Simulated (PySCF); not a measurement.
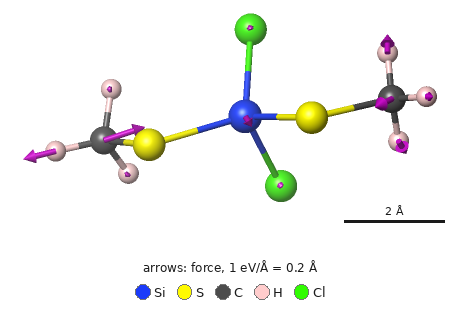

Starting geometry of C$_{2}$H$_{6}$Cl$_{2}$S$_{2}$Si with the computed forces as purple arrows. Style: ball-and-stick. Shown at a tilt.

The start comes from GFN2-xTB. Its atoms were then displaced at random by about 0.03 Å.

The calculation used PBE0-D3(BJ)/def2-SVP geometry optimisation, gas phase (PySCF). 

Q: What follows when this structure is relaxed?

A: It isn't relaxed: the largest force vector, on a C atom, is 4.41 eV/Å. The final displacements follow the starting forces only in part (cosine between the two patterns 0.50). After 4 geometry steps the energy has fallen by 10.5 kcal/mol. The largest moves after the best rigid fit, 0.10 Å, are those of H atoms. Largest moves by element: H 0.10 Å, S 0.08 Å, C 0.08 Å, Cl 0.07 Å, Si 0.06 Å. Some distances before and after: C–H 1.017 → 1.098 Å, C–H 1.039 → 1.098 Å, Cl–Si 2.117 → 2.070 Å, C–S 1.863 → 1.824 Å. Among the angles between lasting bonds that change: S–C–H 102.2° → 110.8°, H–C–H 118.5° → 110.2°, H–C–H 116.3° → 109.4°. The run took 57 s on 1 thread of Arm Neoverse V1 (shared host).
